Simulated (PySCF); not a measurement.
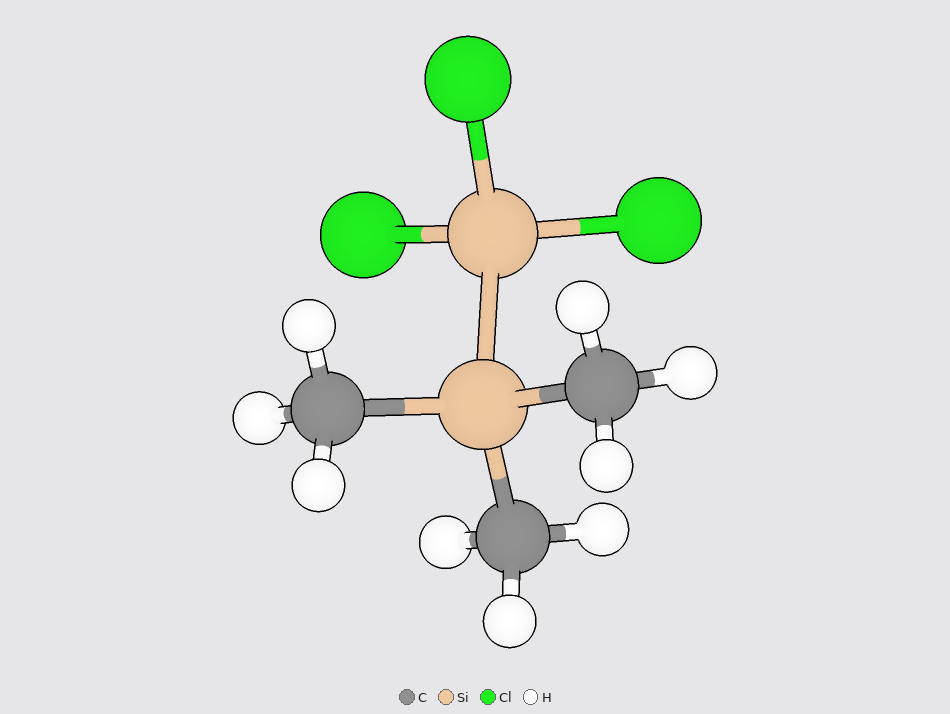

Figure drawn from computed geometries.

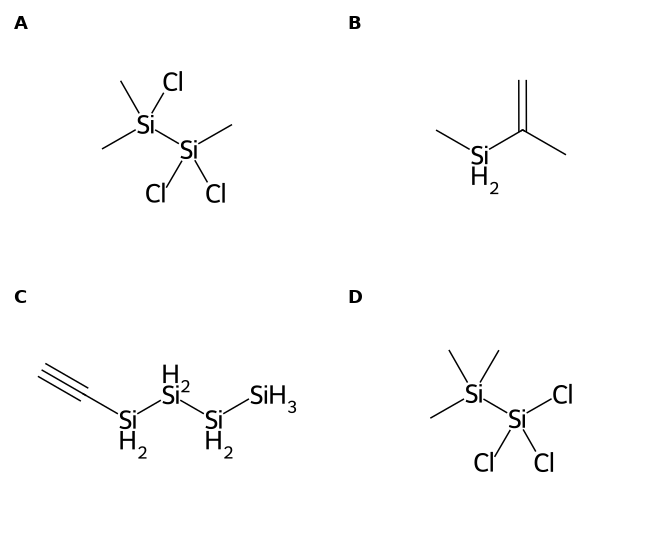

> Which structural formula matches the 3D model?

D, `C[Si](C)(C)[Si](Cl)(Cl)Cl`.

Time and hardware: 4 timed runs behind this (inputs of 15 to 17 atoms) took 27 s to 6.6 min of wall time each, on one thread (processor not recorded).
